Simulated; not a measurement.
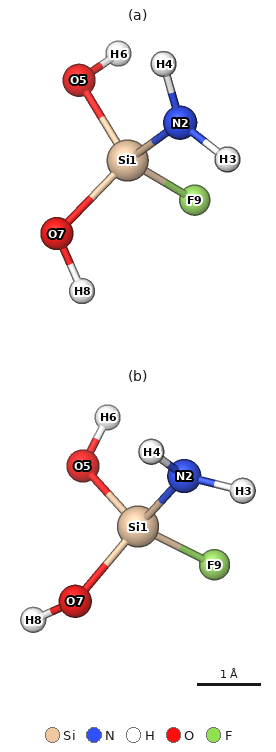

The structure of SiNH$_{4}$O$_{2}$F before (top) and after (bottom) a relaxation, at one scale.

Style: ball-and-stick. Shown from a free direction.

The run prepares the start of a later molecular dynamics calculation, from a guessed geometry.

The calculation used RHF/def2-SVP.

The input:
```yaml
crystal:
  periodic: [false, false, false]
  atoms:
    - { symbol: Si, position_ang: [0.0, 0.0, 0.0] }
    - { symbol: "N", position_ang: [0.0, 0.0, 1.82] }
    - { symbol: H, position_ang: [-0.877, -0.2713, 2.35] }
    - { symbol: H, position_ang: [0.877, 0.2713, 2.35] }
    - { symbol: O, position_ang: [1.5842, 0.0, -0.5594] }
    - { symbol: H, position_ang: [1.9006, -0.9521, -0.6761] }
    - { symbol: O, position_ang: [-0.7913, 1.3709, -0.5594] }
    - { symbol: H, position_ang: [-1.7491, 1.1401, -0.7818] }
    - { symbol: F, position_ang: [-0.7489, -1.2974, -0.5295] }
basis:
  gaussian: { orbitals: def2-SVP }
hamiltonian:
  xc: hf
relax:
  f_tol: 0.02
  max_steps: 40
```

Launched with:
```bash
dft run input.yaml --threads 1 --pin off --max-ram 2048MiB --backend cpu --events-out ev --progress --plain --runs-dir out
```

**Describe what moved and what it gained.**

The atom that moves furthest after the best rigid fit is H8 (0.99 Å). By element the largest moves are H 0.99 Å, O 0.42 Å, F 0.40 Å, Si 0.21 Å, N 0.18 Å. Near-neighbour distances that change, for instance: Si1–N2 1.820 → 1.692 Å, O5–H6 1.010 → 0.944 Å, N2–H3 1.060 → 1.001 Å, Si1–O5 1.680 → 1.633 Å. Bond angles that change, for instance: Si1–O5–H6 109.5° → 119.7°, Si1–O7–H8 109.5° → 119.3°, H3–N2–H4 120.0° → 112.1°. Among other motions, groups turn about Si1–O7 by about 105°, Si1–N2 by about 35°, Si1–O5 by about 35°. The energy falls by 0.976 eV in 16 accepted moves (19 points after the start). The largest force component goes from 3.2 to 0.0035 eV/Å. The line search rejected the trial steps at points 3, 12, 15 of the run, counted from 0. The run took 51 s on 1 thread of Arm Neoverse V1 (shared host), peak memory 0.17 GiB.

Limits of the set-up: Hartree-Fock leaves out electron correlation.
